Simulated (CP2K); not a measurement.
**doublet BNH3ClO+ at 4 levels**

Aim: a comparison of 4 runs (AM1, PM3, GFN2-xTB, GFN1-xTB) of doublet BNH3ClO+. 

Program for the calculation: CP2K 2026.2.

5 further runs of the same task are left out: 3 that didn't finish, 2 set aside as unsound or not needed. Runs told in other sessions of the task aren't counted.

## Step 1: Starting point

BNH3ClO+: 7 atoms, total charge +1, spin state doublet. SMILES of the parent species: `NB(O)Cl`. The coordinates come from a PBE0-D4/def2-TZVP relaxation. This is one conformer, not always the lowest. That shape belongs to the parent species and isn't relaxed for this state.

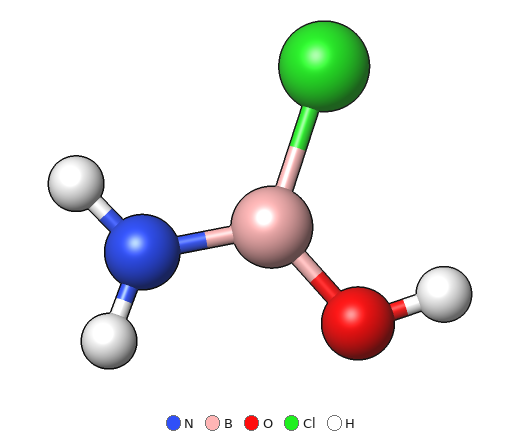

The structure, seen from a chosen angle (nitrogen blue, boron pink, oxygen red, chlorine green, hydrogen white).

## Step 2: The energy at AM1 (run 1)

The input, calc.inp:

```
&force_eval
  method QS
  &dft
    charge 1
    multiplicity 2
    spin_polarized T
    &qs
      method AM1
      eps_default 1.0E-10
      &se
        &coulomb
          cutoff [angstrom] 50
          rc_range [angstrom] 0
        &end
        &exchange
          cutoff [angstrom] 50
          rc_range [angstrom] 0
        &end
      &end
    &end
    &poisson
      periodic NONE
      poisson_solver ANALYTIC
    &end
    &scf
      scf_guess ATOMIC
      eps_scf 1.0E-07
      max_scf 30
      &ot
        minimizer CG
        preconditioner FULL_ALL
      &end
      &outer_scf
        eps_scf 1.0E-07
        max_scf 10
      &end
    &end
    &print
      &moments
        periodic F
        reference COM
        max_moment 1
      &end
      &mo_cubes
        nlumo 5
        nhomo -1
        write_cube F
      &end
      &hirshfeld OFF
      &end
    &end
  &end
  &subsys
    &cell
      abc 12.7 13.2 12
      periodic NONE
    &end
    &coord
      N     -0.520100     0.976200    -0.014400
      B      0.060900    -0.288100    -0.083300
      O      1.097000    -0.622600     0.732400
      Cl    -0.570000    -1.477100    -1.260400
      H     -1.284200     1.257300    -0.599100
      H     -0.194300     1.671700     0.633400
      H      1.410800    -1.517400     0.591500
    &end
    &topology
      &center_coordinates
      &end
    &end
  &end
&end

&global
  project calc
  run_type ENERGY
  print_level MEDIUM
&end
```

On the command line:

```
$ OMP_NUM_THREADS=1 cp2k.psmp -i calc.inp > calc.out 2>&1
```

What it wrote:

```text
CP2K| version string:                                       CP2K version 2026.2
[...]
 GLOBAL| Method name                                                        CP2K
[...]
 GLOBAL| Run type                                                         ENERGY
[...]
                             - Atoms:                                          7
[...]
                             - Spherical basis functions:                     19
[...]
 Number of electrons:                                                         12
[...]
     1 OT CG       0.15E+00    0.0     0.25567678       -32.2925093354 -3.23E+01
[...]
    10 OT CG       0.91E+00    0.0     0.00000004       -36.9756055063 -4.75E-12
  *** SCF run converged in    10 steps ***
  Core-core repulsion energy [eV]:                           1388.47038775751912
  Core Hamiltonian energy [eV]:                             -1619.12668705790588
  Two-electron integral energy [eV]:                        -1551.00219092121779
  Electronic energy [eV]:                                   -2394.62778251851478
  Total energy [eV]:                                        -1006.15739476099566
  Atomic reference energy [eV]:                              1010.01480877215272
  Heat of formation [kcal/mol]:                                88.95408735954062
[...]
 SE_DIPOLE| Moment [Debye]          0.92194808      -5.77995091      -1.95287158
 SE_DIPOLE| Derivative [a.u.]       0.00000000       0.00000000       0.00000000
 *** WARNING in qs_scf_post_se.F:140 :: Printing of MO cube files not ***
 *** implemented for Semi-Empirical method.                           ***
 ENERGY| Total FORCE_EVAL ( QS ) energy [hartree]            -36.975605506317265
[...]
```

Run time: 1.1 s. Hardware: 1 thread of Arm Neoverse V1, shared host.

## Step 3: A single-point energy at PM3 (run 2)

The input, gas.inp:

```
&FORCE_EVAL
  METHOD QUICKSTEP
  &DFT
    CHARGE 1
    MULTIPLICITY 2
    UKS T
    &QS
      METHOD PM3
      EPS_DEFAULT 1.0E-10
      &SE
        &COULOMB
          CUTOFF [angstrom] 50
          RC_RANGE [angstrom] 0
        &END COULOMB
        &EXCHANGE
          CUTOFF [angstrom] 50
          RC_RANGE [angstrom] 0
        &END EXCHANGE
      &END SE
    &END QS
    &POISSON
      PERIODIC NONE
      POISSON_SOLVER ANALYTIC
    &END POISSON
    &SCF
      SCF_GUESS ATOMIC
      EPS_SCF 1.0E-07
      MAX_SCF 150
      ADDED_MOS 8
      &DIAGONALIZATION
        ALGORITHM STANDARD
      &END DIAGONALIZATION
      &MIXING
        METHOD DIRECT_P_MIXING
        ALPHA 0.4
      &END MIXING
    &END SCF
    &PRINT
      &MOMENTS
        PERIODIC F
        REFERENCE COM
        MAX_MOMENT 1
      &END MOMENTS
      &MO ON
        ENERGIES T
        OCCUPATION_NUMBERS T
        NDIGITS 6
        &EACH
          QS_SCF 0
        &END EACH
        ADD_LAST NUMERIC
      &END MO
      &HIRSHFELD OFF
      &END HIRSHFELD
    &END PRINT
  &END DFT
  &SUBSYS
    &CELL
      ABC 12.7 13.2 12
      PERIODIC NONE
    &END CELL
    &COORD
      N      5.766600     7.499050     6.249600
      B      6.347600     6.234750     6.180700
      O      7.383700     5.900250     6.996400
      Cl     5.716700     5.045750     5.003600
      H      5.002500     7.780150     5.664900
      H      6.092400     8.194550     6.897400
      H      7.697500     5.005450     6.855500
    &END COORD
  &END SUBSYS
&END FORCE_EVAL

&GLOBAL
  PROJECT gas
  RUN_TYPE ENERGY
  PRINT_LEVEL MEDIUM
&END GLOBAL
```

On the command line:

```
$ OMP_NUM_THREADS=1 cp2k.psmp -i gas.inp -o gas.out
```

What it wrote:

```text
CP2K| version string:                                       CP2K version 2026.2
[...]
 GLOBAL| Method name                                                        CP2K
[...]
 GLOBAL| Run type                                                         ENERGY
[...]
 *** WARNING in qs_environment.F:2210 :: More added MOs requested than     ***
 *** available. The full set of unoccupied MOs will be used. Use           ***
 *** 'ADDED_MOS -1' to always use all available MOs and to get rid of this ***
[...]
                             - Atoms:                                          7
[...]
                             - Spherical basis functions:                     19
[...]
 Number of electrons:                                                         12
[...]
     1 P_Mix/Diag. 0.40E+00    0.0     0.35932908       -27.0026785031 -2.70E+01
[...]
    26 DIIS/Diag.  0.39E-07    0.0     0.00000003       -32.0239443096 -1.35E-13
  *** SCF run converged in    26 steps ***
  Core-core repulsion energy [eV]:                           1365.92645018939197
  Core Hamiltonian energy [eV]:                             -1343.46141736407367
  Two-electron integral energy [eV]:                        -1787.76174807009056
  Electronic energy [eV]:                                   -2237.34229139911895
  Total energy [eV]:                                         -871.41584120972686
  Atomic reference energy [eV]:                               874.88329477215245
  Heat of formation [kcal/mol]:                                79.96138506652879
[...]
 SE_DIPOLE| Moment [Debye]          0.76769494      -5.93059609      -2.17212314
 SE_DIPOLE| Derivative [a.u.]       0.00000000       0.00000000       0.00000000
 ENERGY| Total FORCE_EVAL ( QS ) energy [hartree]            -32.023944309608069
[...]
```

It took 0.3 s on 1 thread of Arm Neoverse V1, shared host.

Run 3 isn't shown in full; the table further down has it.

## Step 4: A single-point energy at GFN1-xTB (run 4)

The input, molecule.inp:

```
&GLOBAL
    PROJECT molecule
    RUN_TYPE ENERGY
    PRINT_LEVEL MEDIUM
&END GLOBAL

&FORCE_EVAL
    METHOD QUICKSTEP
    &DFT
        CHARGE 1
        MULTIPLICITY 2
        UKS T
        &QS
            METHOD XTB
            EPS_DEFAULT 1.0E-10
            &XTB
                GFN_TYPE 1
                CHECK_ATOMIC_CHARGES F
            &END XTB
        &END QS
        &POISSON
            PERIODIC NONE
            POISSON_SOLVER ANALYTIC
        &END POISSON
        ! SCF settings
        &SCF
            SCF_GUESS ATOMIC
            EPS_SCF 1.0E-07
            MAX_SCF 40
            &OT
                MINIMIZER CG
                PRECONDITIONER FULL_SINGLE_INVERSE
            &END OT
            &OUTER_SCF
                EPS_SCF 1.0E-07
                MAX_SCF 10
            &END OUTER_SCF
        &END SCF
        ! extra output
        &PRINT
            &MOMENTS
                PERIODIC F
                REFERENCE COM
                MAX_MOMENT 1
            &END MOMENTS
            &MO_CUBES
                NLUMO 3
                NHOMO -1
                WRITE_CUBE F
            &END MO_CUBES
            &HIRSHFELD OFF
            &END HIRSHFELD
        &END PRINT
    &END DFT
    &SUBSYS
        ! box in angstrom
        &CELL
            ABC 10.7 11.2 10
            PERIODIC NONE
        &END CELL
        &COORD
            N     -0.520100     0.976200    -0.014400
            B      0.060900    -0.288100    -0.083300
            O      1.097000    -0.622600     0.732400
            Cl    -0.570000    -1.477100    -1.260400
            H     -1.284200     1.257300    -0.599100
            H     -0.194300     1.671700     0.633400
            H      1.410800    -1.517400     0.591500
        &END COORD
        &TOPOLOGY
            &CENTER_COORDINATES
            &END CENTER_COORDINATES
        &END TOPOLOGY
    &END SUBSYS
&END FORCE_EVAL
```

On the command line:

```
$ OMP_NUM_THREADS=1 cp2k.psmp -i molecule.inp > molecule.out 2>&1
```

What it wrote:

```text
CP2K| version string:                                       CP2K version 2026.2
[...]
 GLOBAL| Method name                                                        CP2K
[...]
 GLOBAL| Run type                                                         ENERGY
[...]
                             - Atoms:                                          7
[...]
                             - Spherical basis functions:                     27
[...]
 Number of electrons:                                                         12
[...]
     1 OT CG       0.80E-01    0.0     0.06482237       -14.6156403004 -1.46E+01
[...]
    20 OT CG       0.15E+00    0.0     0.00000009       -14.7445591644 -8.65E-13
  *** SCF run converged in    20 steps ***
[...]
 TB_DIPOLE| Moment [Debye]         -1.28625158       1.89645490      -0.28915409
 TB_DIPOLE| Derivative [a.u.]       0.00000000       0.00000000       0.00000000
[...]
 ENERGY| Total FORCE_EVAL ( QS ) energy [hartree]            -14.744559164434985
[...]
```

Wall time 0.74 s (1 thread of Arm Neoverse V1, shared host).

## Step 5: All runs side by side

```
run     level  iteration cap  solver  energy (Eh)  wall time
  1       AM1             30      OT   -36.975606      1.1 s
  2       PM3            150    DIAG   -32.023944      0.3 s
  3  GFN2-xTB            150    DIAG   -13.866173     0.32 s
  4  GFN1-xTB             40      OT   -14.744559     0.74 s
```

## Step 6: Results

| quantity | value |
| --- | --- |
| run 4: total energy | -14.74456 Eh |
| run 4: HOMO energy (highest over α and β) | -18.74 eV |
| run 4: dispersion energy | -4.72 kJ/mol |

What this shows: Force-field and semi-empirical energies have zeros of their own, so their totals don't compare. All runs together took 2.5 s, the longest 1.1 s.
